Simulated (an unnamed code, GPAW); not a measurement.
# A 8-layer slab of Mo(100): converging a work function, part 2 of 3

How do cutoff, mesh, smearing and the dipole layer change the work function of a 8-layer slab of Mo(100)?

GPAW 26.7.0 and the unnamed code; unnamed-code plane waves; slab in vacuum with a dipole correction, relaxation (the session's first sound run).

So far: The starting structure; Relaxing the atoms.

## (2) Relaxing the atoms (continued)

The valence density, planar mean oscillates, so the rows of the table below give means over windows of 1.53 Å about each position, cut where the curve ends. Its maxima inside the range that stand out by 2 % of the span (Å: e/Å³): 7.1: 1.15, 8.6: 1.17, 10.1: 1.18, 11.7: 1.18, 13.3: 1.18, 14.9: 1.18, 16.5: 1.20, 17.9: 1.18. Its minima: 7.8: 0.557, 9.3: 0.552, 11.0: 0.555, 12.5: 0.517, 14.0: 0.592, 15.7: 0.481, 17.2: 0.764.

The valence density, planar mean by z; means over each step:

```csv
z (Å),"valence density, planar mean (e/Å³)"
2.29,5.5e-5
3.82,0.00147
5.35,0.0446
6.88,0.823
8.41,0.904
9.95,0.902
11.47,0.898
13.00,0.885
14.53,0.908
16.06,0.861
17.59,0.981
19.12,0.165
20.65,0.00352
22.18,1.3e-4
23.71,4.8e-6
```

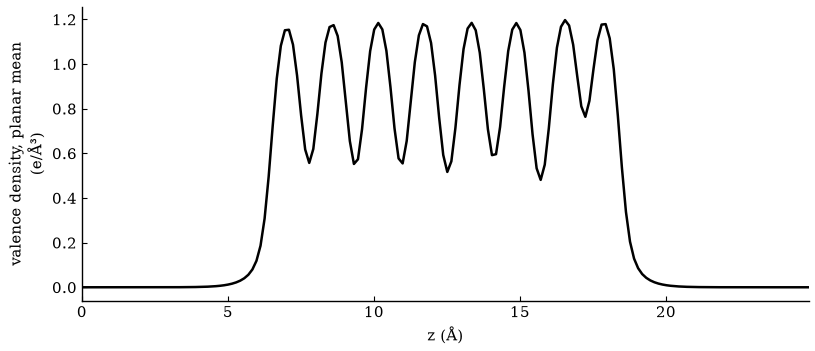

Valence density, planar mean against z.

The relaxation lowered the energy of the cell by 0.151 eV.

## (3) Plane waves, PBE

The work function is the vacuum plateau of the electrostatic potential less the Fermi level; a dipole layer lets the two faces have plateaus of their own.

This step: GPAW, PAW setups; slab in vacuum (GPAW 26.7.0).

run.py reads:

```python
import json
import numpy as np
from ase import Atoms
from gpaw import GPAW, PW

slab = Atoms(
    ['Mo', 'Mo', 'Mo', 'Mo', 'Mo', 'Mo', 'Mo', 'Mo'],
    positions=[
        [1.57500, 1.57500, 7.00000],
        [0.00000, 0.00000, 8.57500],
        [1.57500, 1.57500, 10.15000],
        [0.00000, 0.00000, 11.72500],
        [1.57500, 1.57500, 13.33398],
        [-0.00000, 0.00000, 14.87780],
        [1.57500, 1.57500, 16.52682],
        [-0.00000, 0.00000, 17.90906]],
    cell=[[3.15, 0.0, 0.0], [0.0, 3.15, 0.0], [0.0, 0.0, 25.025]],
    pbc=[True, True, False])

slab.calc = GPAW(mode=PW(400), xc='PBE', kpts={'size': (10, 10, 1), 'gamma': True},
                 occupations={'name': 'fermi-dirac', 'width': 0.1}, nbands='140%',
                 convergence={'density': 1e-05}, maxiter=200,
                 poissonsolver={'dipolelayer': 'xy'},
                 symmetry={'tolerance': 1e-3}, txt='slab.txt')
result = {}
energy = slab.get_potential_energy()
fermi = slab.calc.get_fermi_level()
v = slab.calc.get_electrostatic_potential().mean((0, 1)) - fermi
n = slab.calc.get_pseudo_density().mean((0, 1))
L = slab.cell[2, 2]
z = np.arange(len(v)) * L / len(v)
low, high = slab.positions[:, 2].min(), slab.positions[:, 2].max()
below, above = np.interp([low - 4.8, high + 4.8], z, v)
slopes = [np.interp(x, z, np.gradient(v, z)) for x in (low - 4.8, high + 4.8)]
eps = np.array([[slab.calc.get_eigenvalues(k, s) for k in range(len(slab.calc.get_ibz_k_points()))]
                for s in range(slab.calc.get_number_of_spins())]) - fermi
top, bottom = eps[eps < 0].max(), eps[eps > 0].min()
dipole = slab.get_dipole_moment()[2]
print(f'energy {energy:.4f} eV, Fermi level {fermi:.4f} eV, dipole {dipole:.5f} e A')
print(f'potential 4.8 A off the faces, from the Fermi level: lower {below:.4f} eV, upper {above:.4f} eV')
print(f'slope of the potential there: lower {slopes[0]:.5f}, upper {slopes[1]:.5f} eV/A')
print(f'nearest levels on the mesh: {top:.4f} and {bottom:.4f} eV')
print('magnetic moment', round(slab.get_magnetic_moment(), 3))
result.update(energy=energy, fermi=fermi, dipole=dipole, below=below, above=above, slopes=slopes, edges=[top, bottom],
              z=z.tolist(), v=v.tolist(), n=n.tolist(), positions=slab.positions.tolist(),
              forces=slab.get_forces(apply_constraint=False).tolist(), moments=slab.get_magnetic_moments().tolist())
json.dump(result, open('result.json', 'w'))
```

On the command line:

```
$ OMP_NUM_THREADS=1 OPENBLAS_NUM_THREADS=1 python run.py
```

Numbers of over 12 decimals in the logs are rounded to 6 here.

The log of the run:

```text
energy -85.7549 eV, Fermi level 4.9034 eV, dipole 0.00289 e A
potential 4.8 A off the faces, from the Fermi level: lower 3.9016 eV, upper 3.8488 eV
slope of the potential there: lower -0.00258, upper 0.00240 eV/A
nearest levels on the mesh: -0.0077 and 0.0048 eV
magnetic moment 0.0
```

This step gave:

| Property | Result |
| --- | --- |
| dipole along the normal | 0.002894 e·Å |
| levels nearest the Fermi level on the mesh | -0.007702, 0.004783 eV from the Fermi level |
| upper work function | 3.849 eV |
| lower work function | 3.902 eV |

The electrostatic potential energy of an electron (without an applied field's), less the Fermi level, planar mean oscillates, so the rows of the table below give means over windows of 1.56 Å about each position, cut where the curve ends. Its maxima inside the range that stand out by 2 % of the span (Å: eV): 7.8: -7.37, 9.4: -7.90, 10.9: -7.76, 12.5: -7.27, 14.1: -8.25, 15.7: -6.83, 17.2: -10.8. Its minima: 7.0: -19.0, 8.6: -19.6, 10.1: -19.7, 11.7: -19.5, 13.3: -19.6, 14.9: -19.6, 16.6: -19.8, 17.9: -19.3.

The electrostatic potential energy of an electron (without an applied field's), less the Fermi level, planar mean by z; means over each step:

```csv
z (Å),"electrostatic potential energy of an electron (without an applied field's), less the Fermi level, planar mean (eV)"
0.78,3.90
2.34,3.90
3.90,3.83
5.46,1.92
7.02,-12.3
8.58,-13.4
10.14,-13.5
11.70,-13.4
13.26,-13.4
14.82,-13.4
16.38,-13.6
17.94,-12.9
19.50,2.14
21.06,3.79
22.62,3.85
24.18,3.85
```

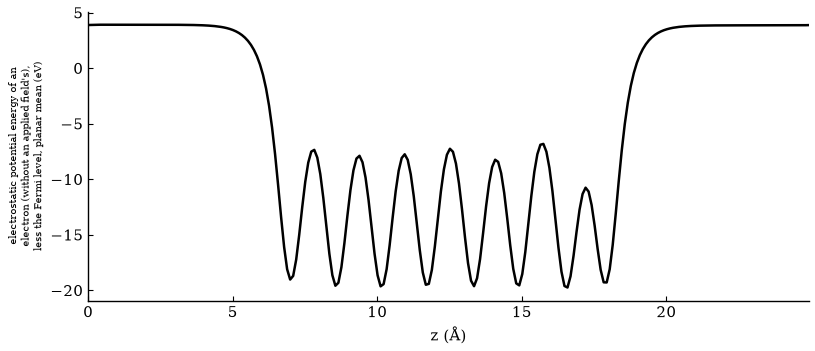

Electrostatic potential energy of an electron (without an applied field's), less the Fermi level, planar mean, plotted against z.

The pseudo valence density, planar mean oscillates, so the rows of the table below give means over windows of 2 Å about each position, cut where the curve ends. Its maxima inside the range that stand out by 2 % of the span (Å: e/Å³): 7.1: 1.39, 8.6: 1.45, 10.2: 1.43, 11.7: 1.45, 13.3: 1.46, 14.8: 1.43, 16.5: 1.46, 17.9: 1.46. Its minima: 7.7: 0.500, 9.4: 0.482, 10.8: 0.500, 12.5: 0.462, 14.2: 0.514, 15.6: 0.441, 17.3: 0.646.

Table of pseudo valence density, planar mean by z; means over each step:

```csv
z (Å),"pseudo valence density, planar mean (e/Å³)"
2,3.9e-5
4,0.00280
6,0.354
8,0.946
10,0.829
12,0.842
14,0.989
16,0.897
18,0.764
20,0.0204
22,2.6e-4
24,3.9e-6
```

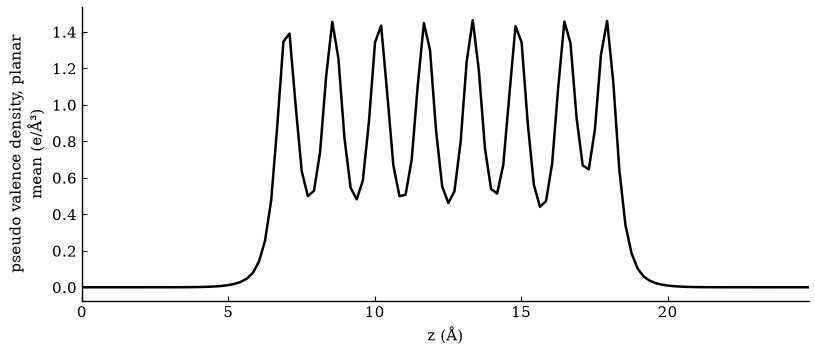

Pseudo valence density, planar mean against z.

Force by atom:

```csv
atom,x (eV/Å),y (eV/Å),z (eV/Å),size
Mo1,0.00,0.00,1.43,1.43
Mo2,0.00,0.00,-1.48,1.48
Mo3,0.00,0.00,0.20,0.20
Mo4,0.00,0.00,-0.13,0.13
Mo5,0.00,0.00,-0.02,0.02
Mo6,0.00,0.00,0.01,0.01
Mo7,0.00,0.00,-0.03,0.03
Mo8,0.00,0.00,0.02,0.02
```

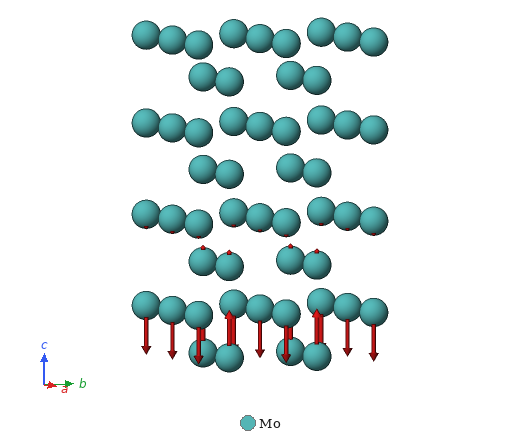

Force as arrows, the longest 1.48 eV/Å. 2×2×1 cells are drawn. Some periodic images of atoms are drawn too.

The potential is flat to 0.003 eV/Å where it is read, so the vacuum is wide enough. The geometry is the other program's minimum; here the largest force on a free atom is 0.031 eV/Å.

## (4) Cutoff 200

The cutoff limits how sharply the smooth valence waves can vary, which tells mostly near the atoms.

run.py: that of step 3 with these lines changed.

```diff
@@ -19,3 +19,3 @@
 
-slab.calc = GPAW(mode=PW(400), xc='PBE', kpts={'size': (10, 10, 1), 'gamma': True},
+slab.calc = GPAW(mode=PW(200), xc='PBE', kpts={'size': (10, 10, 1), 'gamma': True},
                  occupations={'name': 'fermi-dirac', 'width': 0.1}, nbands='140%',
```

The log of the run:

```text
energy -78.2951 eV, Fermi level 4.9421 eV, dipole 0.00333 e A
potential 4.8 A off the faces, from the Fermi level: lower 3.9183 eV, upper 3.8686 eV
slope of the potential there: lower -0.00297, upper 0.00422 eV/A
nearest levels on the mesh: -0.0054 and 0.0065 eV
magnetic moment 0.0
```

The run finished. A setting was moved off its sound value on purpose, so it serves as a test and not as the result.

The fault put into the input: a cutoff under that of the base run: the energy of the cell lies 7.5 eV from the base value (ecut = 200).

Side by side:

```csv
quantity,this run,sound run,difference
dipole along the normal (e·Å),0.0033279,0.0028936,4.3e-4
upper work function (eV),3.8686,3.8488,0.0197
lower work function (eV),3.9183,3.9016,0.0167
```

## (5) Cutoff 300

The cutoff limits how sharply the smooth valence waves can vary, which tells mostly near the atoms.

run.py: that of step 4 with these lines changed.

```diff
@@ -19,3 +19,3 @@
 
-slab.calc = GPAW(mode=PW(200), xc='PBE', kpts={'size': (10, 10, 1), 'gamma': True},
+slab.calc = GPAW(mode=PW(300), xc='PBE', kpts={'size': (10, 10, 1), 'gamma': True},
                  occupations={'name': 'fermi-dirac', 'width': 0.1}, nbands='140%',
```

The log of the run:

```text
energy -84.1785 eV, Fermi level 4.9127 eV, dipole 0.00297 e A
potential 4.8 A off the faces, from the Fermi level: lower 3.9095 eV, upper 3.8553 eV
slope of the potential there: lower -0.00298, upper 0.00288 eV/A
nearest levels on the mesh: -0.0071 and 0.0052 eV
magnetic moment 0.0
```

The run finished. A setting was moved off its sound value on purpose, so it serves as a test and not as the result.

The fault put into the input: a cutoff under that of the base run: the energy of the cell lies 1.6 eV from the base value (ecut = 300).

The two runs compared:

```csv
quantity,this run,sound run,difference
upper work function (eV),3.8553,3.8488,0.00649
lower work function (eV),3.9095,3.9016,0.00794
```

## (6) Cutoff 700: ecut = 700

The cutoff limits how sharply the smooth valence waves can vary, which tells mostly near the atoms.

run.py: that of step 5 with these lines changed.

```diff
@@ -19,3 +19,3 @@
 
-slab.calc = GPAW(mode=PW(300), xc='PBE', kpts={'size': (10, 10, 1), 'gamma': True},
+slab.calc = GPAW(mode=PW(700), xc='PBE', kpts={'size': (10, 10, 1), 'gamma': True},
                  occupations={'name': 'fermi-dirac', 'width': 0.1}, nbands='140%',
```

The log of the run:

```text
energy -85.9632 eV, Fermi level 4.9021 eV, dipole 0.00294 e A
potential 4.8 A off the faces, from the Fermi level: lower 3.9011 eV, upper 3.8479 eV
slope of the potential there: lower -0.00249, upper 0.00238 eV/A
nearest levels on the mesh: -0.0084 and 0.0042 eV
magnetic moment 0.0
```

Numbers from this step:

```
dipole along the normal                    : 0.002938 e·Å
levels nearest the Fermi level on the mesh : -0.008366, 0.004234 eV from the Fermi level
upper work function                        : 3.848 eV
lower work function                        : 3.901 eV
```

The electrostatic potential energy of an electron (without an applied field's), less the Fermi level, planar mean oscillates, so the rows of the table below give means over windows of 1.56 Å about each position, cut where the curve ends. Its maxima inside the range that stand out by 2 % of the span (Å: eV): 7.8: -7.36, 9.3: -8.00, 10.9: -7.76, 12.5: -7.26, 14.1: -8.25, 15.7: -6.77, 17.2: -10.8. Its minima: 7.0: -19.0, 8.6: -19.6, 10.2: -19.7, 11.7: -19.6, 13.4: -19.6, 14.9: -19.6, 16.5: -19.8, 17.9: -19.4.

Table of electrostatic potential energy of an electron (without an applied field's), less the Fermi level, planar mean by z; means over each step:

```csv
z (Å),"electrostatic potential energy of an electron (without an applied field's), less the Fermi level, planar mean (eV)"
0.78,3.90
2.34,3.90
3.90,3.83
5.46,1.93
7.02,-12.3
8.58,-13.4
10.14,-13.5
11.70,-13.4
13.26,-13.4
14.82,-13.5
16.38,-13.6
17.94,-12.9
19.50,2.14
21.06,3.79
22.62,3.85
24.18,3.85
```

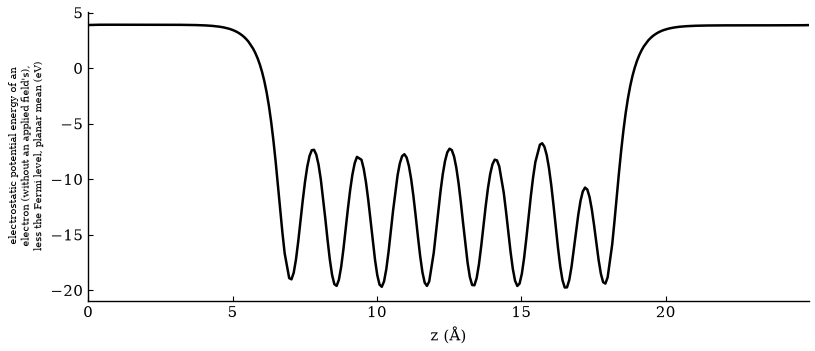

Electrostatic potential energy of an electron (without an applied field's), less the Fermi level, planar mean, plotted against z.

The pseudo valence density, planar mean oscillates, so the rows of the table below give means over windows of 1.56 Å about each position, cut where the curve ends. Its maxima inside the range that stand out by 2 % of the span (Å: e/Å³): 7.0: 1.43, 8.6: 1.45, 10.2: 1.46, 11.7: 1.46, 13.3: 1.45, 14.9: 1.46, 16.6: 1.46, 17.8: 1.43. Its minima: 7.8: 0.495, 9.4: 0.482, 10.9: 0.484, 12.5: 0.461, 14.1: 0.506, 15.6: 0.441, 17.2: 0.630.

Pseudo valence density, planar mean against z; means over each step:

```csv
z (Å),"pseudo valence density, planar mean (e/Å³)"
2.34,6.2e-5
3.90,0.00176
5.46,0.0591
7.02,0.848
8.58,0.899
10.14,0.900
11.70,0.895
13.26,0.898
14.82,0.896
16.38,0.910
17.94,0.875
19.50,0.0523
21.06,0.00151
22.62,5.3e-5
```

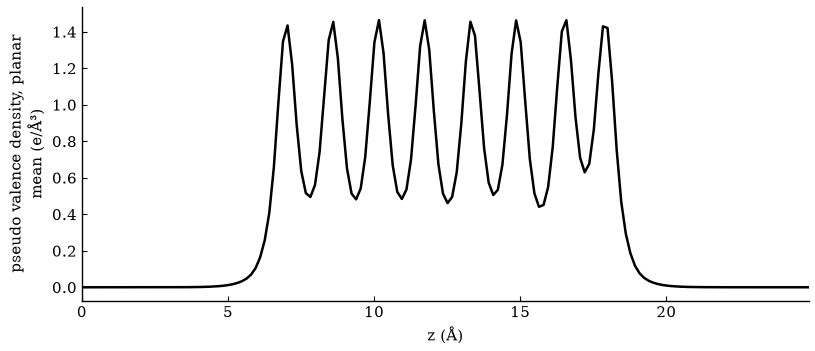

Pseudo valence density, planar mean, plotted against z.

Force by atom:

```csv
atom,x (eV/Å),y (eV/Å),z (eV/Å),size
Mo1,0.00,0.00,1.43,1.43
Mo2,0.00,0.00,-1.48,1.48
Mo3,0.00,0.00,0.20,0.20
Mo4,0.00,0.00,-0.13,0.13
Mo5,0.00,0.00,-0.01,0.01
Mo6,0.00,0.00,0.01,0.01
Mo7,0.00,0.00,-0.03,0.03
Mo8,0.00,0.00,0.00,0.00
```

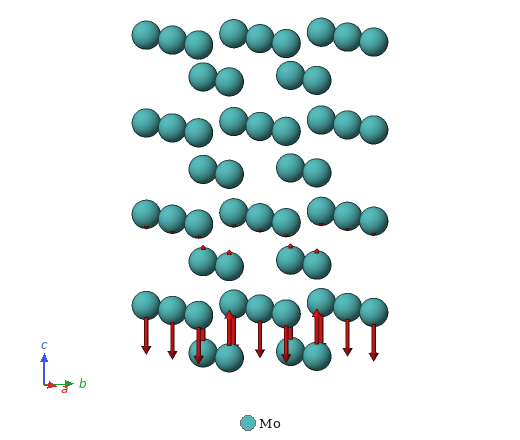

Force as arrows, the longest 1.48 eV/Å. 2×2×1 cells are drawn. Some periodic images of atoms are drawn too.

The upper face's work function is 3.848 eV, against 3.849 eV in the first plane-wave PBE run at this geometry.

## (7) K mesh 3×3

The mesh in the plane samples the bands: a metal's Fermi level needs it dense, and band edges must lie on it.

run.py: that of step 6 with these lines changed.

```diff
@@ -19,3 +19,3 @@
 
-slab.calc = GPAW(mode=PW(700), xc='PBE', kpts={'size': (10, 10, 1), 'gamma': True},
+slab.calc = GPAW(mode=PW(400), xc='PBE', kpts={'size': (3, 3, 1), 'gamma': True},
                  occupations={'name': 'fermi-dirac', 'width': 0.1}, nbands='140%',
```

The log of the run:

```text
energy -84.8960 eV, Fermi level 4.7380 eV, dipole 0.00672 e A
potential 4.8 A off the faces, from the Fermi level: lower 4.2719 eV, upper 4.1492 eV
slope of the potential there: lower -0.00351, upper 0.00327 eV/A
nearest levels on the mesh: -0.0225 and 0.0575 eV
magnetic moment 0.0
```

The run finished with changed settings (kpts = [3, 3]); it serves as a test.

The two runs compared:

```csv
quantity,this run,sound run,difference
dipole along the normal (e·Å),0.0067244,0.0028936,0.00383
upper work function (eV),4.1492,3.8488,0.300
lower work function (eV),4.2719,3.9016,0.370
```

The two runs differ clearly in the lower work function: 4.27 eV against 3.90 eV.

## (8) K mesh 6×6

The mesh in the plane samples the bands: a metal's Fermi level needs it dense, and band edges must lie on it.

run.py: that of step 7 with these lines changed.

```diff
@@ -19,3 +19,3 @@
 
-slab.calc = GPAW(mode=PW(400), xc='PBE', kpts={'size': (3, 3, 1), 'gamma': True},
+slab.calc = GPAW(mode=PW(400), xc='PBE', kpts={'size': (6, 6, 1), 'gamma': True},
                  occupations={'name': 'fermi-dirac', 'width': 0.1}, nbands='140%',
```

The log of the run:

```text
energy -85.7241 eV, Fermi level 4.9080 eV, dipole 0.00403 e A
potential 4.8 A off the faces, from the Fermi level: lower 3.9424 eV, upper 3.8689 eV
slope of the potential there: lower -0.00263, upper 0.00248 eV/A
nearest levels on the mesh: -0.0085 and 0.0356 eV
magnetic moment 0.0
```

The run finished with changed settings (kpts = [6, 6]); it serves as a test.

Side by side:

```csv
quantity,this run,sound run,difference
dipole along the normal (e·Å),0.0040292,0.0028936,0.00114
upper work function (eV),3.8689,3.8488,0.0201
lower work function (eV),3.9424,3.9016,0.0409
```

One result that differs is the lower work function, 3.94 eV against 3.90 eV.

## (9) K mesh 15×15: kpts = [15, 15]

The mesh in the plane samples the bands: a metal's Fermi level needs it dense, and band edges must lie on it.

run.py: that of step 8 with these lines changed.

```diff
@@ -19,3 +19,3 @@
 
-slab.calc = GPAW(mode=PW(400), xc='PBE', kpts={'size': (6, 6, 1), 'gamma': True},
+slab.calc = GPAW(mode=PW(400), xc='PBE', kpts={'size': (15, 15, 1), 'gamma': True},
                  occupations={'name': 'fermi-dirac', 'width': 0.1}, nbands='140%',
```

The log of the run:

```text
energy -85.7663 eV, Fermi level 4.8980 eV, dipole 0.00280 e A
potential 4.8 A off the faces, from the Fermi level: lower 3.9102 eV, upper 3.8590 eV
slope of the potential there: lower -0.00262, upper 0.00249 eV/A
nearest levels on the mesh: -0.0042 and 0.0070 eV
magnetic moment 0.0
```

Numbers from this step:

```
dipole along the normal                    : 0.002804 e·Å
levels nearest the Fermi level on the mesh : -0.004229, 0.006996 eV from the Fermi level
upper work function                        : 3.859 eV
lower work function                        : 3.910 eV
```

The upper face's work function is 3.859 eV, against 3.849 eV in the first plane-wave PBE run at this geometry.

(Part 2 of 3 ends here.)

[Logs are printed without paths, hosts, clocks, repeated set-up lines and the standing remarks that a program may print on its own settings, such as how far it seeks lower states.]

[Hosts, paths, dates, database ids (printed as entryN), source tags and the programs' standing remarks are cut or masked in the printed files.]
